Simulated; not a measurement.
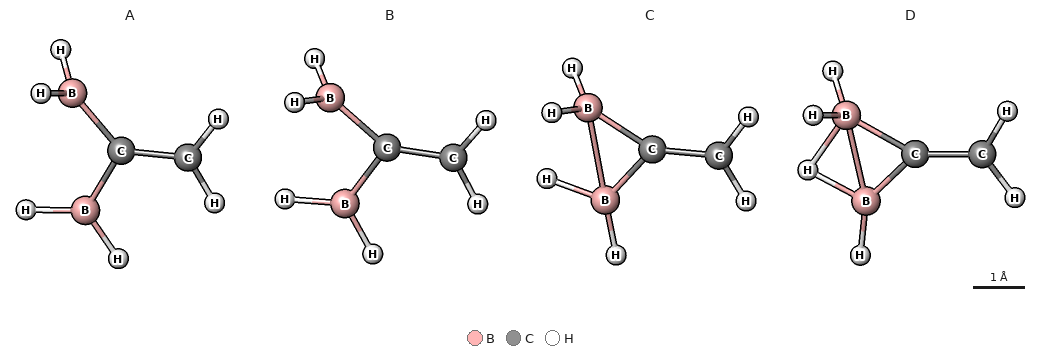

4 geometries from one relaxation of C$_{2}$H$_{6}$B$_{2}$, in shuffled order. A ball-and-stick model, seen at a tilt.



All numbers below come from RKS PBE0-D4/def2-TZVP. Set-up: force threshold 0.005 eV/Å; at most 200 steps.

Question: Put them in the order of the run, from the start to the converged end.

Answer: D, C, B, A. They are steps 0, 12, 15, 23, at +0.167 eV, +0.107 eV, +0.035 eV relative to the last. The largest move after the best rigid fit is that of an H atom, 0.88 Å. By element the largest moves are H 0.88 Å, B 0.51 Å, C 0.30 Å. Near-neighbour distances that change, for instance: B–H 1.483 → 2.800 Å, B–B 1.881 → 2.557 Å, B–H 1.304 → 1.199 Å, B–C 1.496 → 1.550 Å. Bond angles that change, for instance: B–C–B 75.9° → 112.2°, C–B–H 143.9° → 118.5°, B–C–C 136.6° → 116.7°. After 21 accepted moves (23 points after the start) the energy has fallen by 0.167 eV. The largest force component goes from 0.61 to 0.00032 eV/Å. The line search rejected the trial steps at points 8, 17 of the run, counted from 0.

Timing: the PBE0-D4/def2-TZVP run behind this (10 atoms in its input) took 51 s (wall time) on 2 threads of Intel Xeon 6975P-C. The command was `dft run in.yaml --threads 2 --pin off --events-out ev --progress --plain --max-ram 4352MiB`. The host was shared, so the time is rough. The program was a development build.
